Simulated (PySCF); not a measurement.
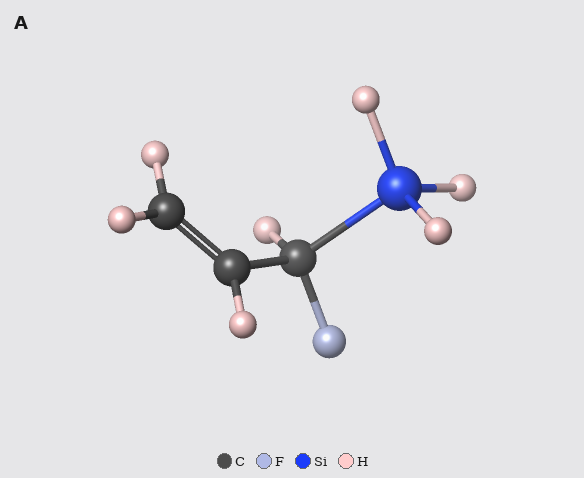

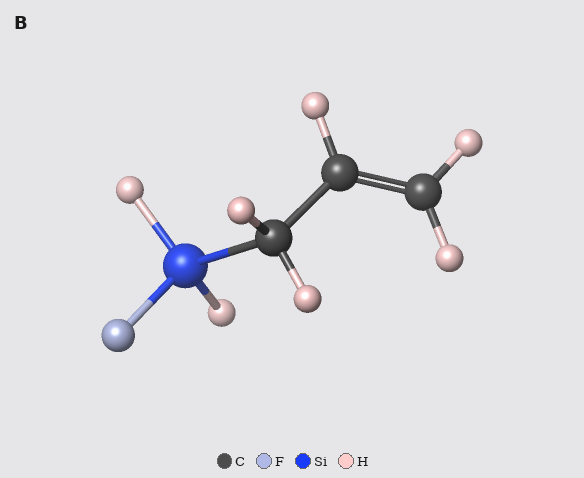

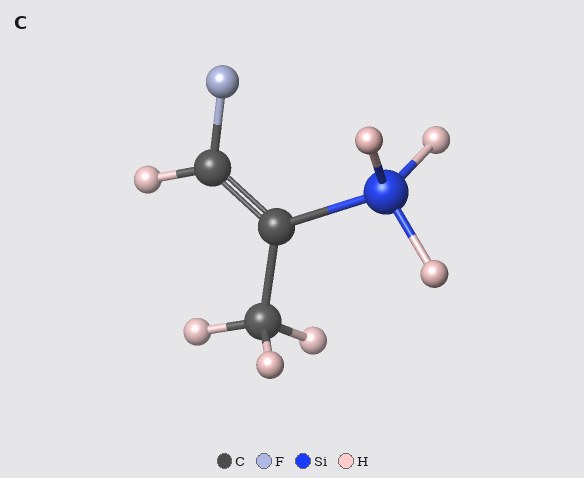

3 stationary structures of one formula. Geometries: GFN2-xTB. Electronic energies: CAM-B3LYP/def2-SVPD (PySCF 2.14.0), without zero-point energy. No frequency run is at hand to confirm each as a minimum. Each is one conformer, not always the lowest.

> Are they conformers, stereoisomers or constitutional isomers?

They are constitutional isomers of C3H7FSi: A `C=C[C@H](F)[SiH3]`, B `C=CC[SiH2]F`, C `C/C([SiH3])=C/F`.

> Which structure is the most stable?

B is lowest; C lies 41.3 kcal/mol above it, A lies 49.0 kcal/mol above it.

The geometry is semi-empirical. Around Si such bond lengths and angles can be off by a tenth of an ångström or more and by several degrees, and values that hang on the shape move with them.

Cost: 3 timed runs behind this (TDDFT CAM-B3LYP/def2-SVPD; inputs of 12 atoms) needed 36 to 38 s of wall time each, on one thread of Arm Neoverse N1. The hosts were shared, so the times are rough.
